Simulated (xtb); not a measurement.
# GFN2-xTB run of C2H6F2Ge (SMILES C[CH](F)[GeH2][F])

Aim: the vertical ionisation energy of C2H6F2Ge at GFN2-xTB, from 2 runs. 

Program for the calculation: xtb 6.7.1.

12 further runs of the same task are left out: 12 set aside as unsound or not needed.

### 1 The molecule

C2H6F2Ge: 11 atoms, total charge 0, spin state singlet. SMILES: `C[CH](F)[GeH2][F]`. The shape comes from GFN2-xTB, which is rough for such elements, and wasn't checked as a minimum. This is one conformer, not always the lowest.

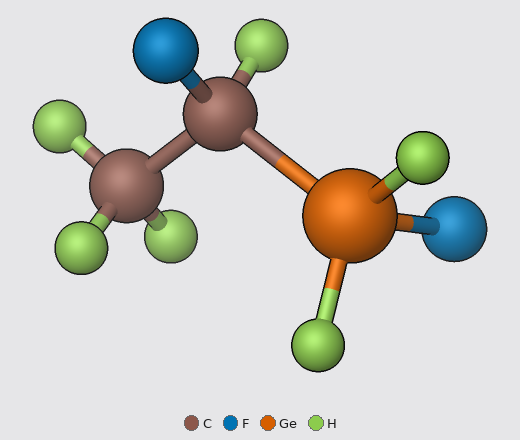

Viewed from a chosen angle; carbon brown, fluorine blue, germanium orange, hydrogen green.

### 2 Energy and forces at GFN2-xTB

The input, .CHRG:

```
0
```

The input, .UHF:

```
0
```

The input, in.coord:

```
$coord angs
    -1.0749800     0.5454400     0.8459200  C
     0.3771200     0.4799900     0.4180200  C
     1.1777600     0.1774300     1.5119200  F
     0.7411000    -0.9109300    -0.9860900  Ge
     0.4089100    -0.0458100    -2.4748700  F
    -1.2235400     1.3269900     1.5888000  H
    -1.3826600    -0.4070800     1.2747300  H
    -1.6915700     0.7579400    -0.0256000  H
     0.7257600     1.4562600     0.0607700  H
    -0.2359500    -2.0565900    -1.0604200  H
     2.1780300    -1.3236300    -1.1531700  H
$end
```

Run with:

```
$ xtb in.coord --grad --json > run.log
```

The program printed:

```text
* xtb version 6.7.1
[...]
          :  # basis functions                  32          :
[...]
          :  # electrons                        32          :
[...]
          :  Hamiltonian                  GFN2-xTB          :
[...]
          :  net charge                          0          :
          :  unpaired electrons                  0          :
[...]
   *** convergence criteria satisfied after 12 iterations ***
[...]
         ::                     SUMMARY                     ::
         :::::::::::::::::::::::::::::::::::::::::::::::::::::
         :: total energy             -18.767888620559 Eh    ::
         :: gradient norm              0.000359733952 Eh/a0 ::
         :: HOMO-LUMO gap              6.715633798199 eV    ::
         ::.................................................::
         :: SCC energy               -18.876810563872 Eh    ::
         :: -> isotropic ES            0.022638192652 Eh    ::
         :: -> anisotropic ES          0.000735108883 Eh    ::
         :: -> anisotropic XC         -0.000547795329 Eh    ::
         :: -> dispersion             -0.005321274172 Eh    ::
         :: repulsion energy           0.108921943313 Eh    ::
         :: add. restraining           0.000000000000 Eh    ::
         :: total charge              -0.000000000000 e     ::
         :::::::::::::::::::::::::::::::::::::::::::::::::::::
[...]
        16        2.0000           -0.4246593             -11.5556 (HOMO)
        17                         -0.1778643              -4.8399 (LUMO)
[...]
     #   Z          covCN         q      C6AA      α(0)
     1   6 C        3.764    -0.114    22.734     6.796
     2   6 C        3.560     0.098    19.793     6.487
     3   9 F        0.797    -0.250    11.763     4.051
     4  32 Ge       3.493     0.248   169.253    23.489
     5   9 F        0.715    -0.282    12.133     4.113
     6   1 H        0.925     0.062     2.181     2.310
     7   1 H        0.925     0.060     2.194     2.316
     8   1 H        0.925     0.062     2.180     2.309
     9   1 H        0.924     0.062     2.171     2.304
    10   1 H        0.936     0.022     2.701     2.570
    11   1 H        0.937     0.033     2.546     2.494
[...]
     #   Z sym  total        # sym  WBO       # sym  WBO       # sym  WBO
 ---------------------------------------------------------------------------
     1   6 C    3.992 --     2 C    1.020     6 H    0.979     7 H    0.979
                             8 H    0.973
     2   6 C    3.880 --     1 C    1.020     9 H    0.953     3 F    0.920
                             4 Ge   0.800
     3   9 F    1.043 --     2 C    0.920
     4  32 Ge   3.652 --     5 F    1.099    11 H    0.809    10 H    0.808
                             2 C    0.800
     5   9 F    1.207 --     4 Ge   1.099
     6   1 H    0.996 --     1 C    0.979
     7   1 H    0.996 --     1 C    0.979
     8   1 H    0.996 --     1 C    0.973
     9   1 H    0.996 --     2 C    0.953
    10   1 H    1.000 --     4 Ge   0.808
[...]
molecular dipole:
                 x           y           z       tot (Debye)
 q only:       -0.411      -0.315       0.259
   full:       -0.426      -0.208       0.419       1.607
molecular quadrupole (traceless):
[...]
          | TOTAL ENERGY              -18.767888620559 Eh   |
          | GRADIENT NORM               0.000359733952 Eh/α |
          | HOMO-LUMO GAP               6.715633798199 eV   |
           -------------------------------------------------
[...]
```

Standard error:

```text
normal termination of xtb
```

It took 0.03 s on 1 thread of Intel Xeon Platinum 8488C (Sapphire Rapids), shared host.

### 3 The doublet cation at the same level

The input, coord:

```
$coord angs
    -1.0749800     0.5454400     0.8459200  C
     0.3771200     0.4799900     0.4180200  C
     1.1777600     0.1774300     1.5119200  F
     0.7411000    -0.9109300    -0.9860900  Ge
     0.4089100    -0.0458100    -2.4748700  F
    -1.2235400     1.3269900     1.5888000  H
    -1.3826600    -0.4070800     1.2747300  H
    -1.6915700     0.7579400    -0.0256000  H
     0.7257600     1.4562600     0.0607700  H
    -0.2359500    -2.0565900    -1.0604200  H
     2.1780300    -1.3236300    -1.1531700  H
$end
```

Run with:

```
$ xtb coord --grad --chrg 1 --uhf 1 > xtb.out
```

The program printed:

```text
* xtb version 6.7.1
[...]
          :  # basis functions                  32          :
[...]
          :  # electrons                        31          :
[...]
          :  Hamiltonian                  GFN2-xTB          :
[...]
          :  net charge                          1          :
          :  unpaired electrons                  1          :
[...]
   *** convergence criteria satisfied after 17 iterations ***
[...]
         ::                     SUMMARY                     ::
         :::::::::::::::::::::::::::::::::::::::::::::::::::::
         :: total energy             -18.232957389680 Eh    ::
         :: gradient norm              0.088825143644 Eh/a0 ::
         :: HOMO-LUMO gap              6.890098201006 eV    ::
         ::.................................................::
         :: SCC energy               -18.341879332993 Eh    ::
         :: -> isotropic ES            0.109202003321 Eh    ::
         :: -> anisotropic ES         -0.003990249656 Eh    ::
         :: -> anisotropic XC          0.001903550227 Eh    ::
         :: -> dispersion             -0.004382878409 Eh    ::
         :: repulsion energy           0.108921943313 Eh    ::
         :: add. restraining           0.000000000000 Eh    ::
         :: total charge               1.000000000000 e     ::
         :::::::::::::::::::::::::::::::::::::::::::::::::::::
[...]
        16        1.0038           -0.6442745             -17.5316 (HOMO)
        17                         -0.3910681             -10.6415 (LUMO)
[...]
     #   Z          covCN         q      C6AA      α(0)
     1   6 C        3.764    -0.137    23.184     6.863
     2   6 C        3.560     0.142    19.093     6.372
     3   9 F        0.797    -0.106    10.304     3.792
     4  32 Ge       3.493     0.299   168.161    23.413
     5   9 F        0.715    -0.172    10.964     3.910
     6   1 H        0.925     0.197     1.116     1.652
     7   1 H        0.925     0.153     1.370     1.830
     8   1 H        0.925     0.139     1.469     1.895
     9   1 H        0.924     0.177     1.223     1.730
    10   1 H        0.936     0.143     1.438     1.875
    11   1 H        0.937     0.165     1.293     1.778
[...]
     #   Z sym  total        # sym  WBO       # sym  WBO       # sym  WBO
 ---------------------------------------------------------------------------
     1   6 C    3.956 --     2 C    1.094     8 H    0.948     7 H    0.918
                             6 H    0.841
     2   6 C    3.789 --     1 C    1.094     3 F    1.034     9 H    0.893
                             4 Ge   0.580
     3   9 F    1.280 --     2 C    1.034
     4  32 Ge   3.486 --     5 F    1.196    10 H    0.744    11 H    0.728
                             2 C    0.580
     5   9 F    1.388 --     4 Ge   1.196
     6   1 H    0.954 --     1 C    0.841
     7   1 H    0.976 --     1 C    0.918
     8   1 H    0.981 --     1 C    0.948
     9   1 H    0.967 --     2 C    0.893
    10   1 H    0.975 --     4 Ge   0.744    11 H    0.123
[...]
molecular dipole:
                 x           y           z       tot (Debye)
 q only:       -0.010      -0.457       0.166
   full:        0.102      -0.392       0.350       1.361
molecular quadrupole (traceless):
[...]
          | TOTAL ENERGY              -18.232957389680 Eh   |
          | GRADIENT NORM               0.088825143644 Eh/α |
          | HOMO-LUMO GAP               6.890098201006 eV   |
           -------------------------------------------------
[...]
```

Standard error:

```text
normal termination of xtb
```

Run time: 0.029 s. Hardware: 1 thread of Intel Xeon Platinum 8488C (Sapphire Rapids), shared host.

### 4 Outcome

Level: GFN2-xTB.

| quantity | value |
| --- | --- |
| singlet C2H6F2Ge: total energy | -18.76789 Eh |
| singlet C2H6F2Ge: dipole moment | 1.61 D |
| singlet C2H6F2Ge: HOMO energy | -11.56 eV |
| singlet C2H6F2Ge: LUMO energy | -4.84 eV |
| singlet C2H6F2Ge: HOMO–LUMO gap | 6.72 eV |
| singlet C2H6F2Ge: dispersion energy | -13.97 kJ/mol |
| singlet C2H6F2Ge: largest force on an atom | 0.010 eV/Å |
| singlet C2H6F2Ge: mean polarisability (D4 model) | 59.2 bohr³ |
| doublet cation: total energy | -18.23296 Eh |
| doublet cation: HOMO energy (partly filled) | -17.53 eV |
| doublet cation: LUMO energy | -10.64 eV |
| doublet cation: dispersion energy | -11.51 kJ/mol |
| doublet cation: largest force on an atom | 3.362 eV/Å |
| doublet cation: mean polarisability (D4 model) | 55.1 bohr³ |
| vertical ionisation energy (to the doublet cation) | 14.556 eV |

In words: Removing an electron at fixed nuclei costs 14.56 eV (1404 kJ/mol). No empirical shift is applied, and without it xTB methods put this difference several eV too high. Mulliken charges (singlet C2H6F2Ge) run from -0.28 on F5 to +0.25 on Ge4.
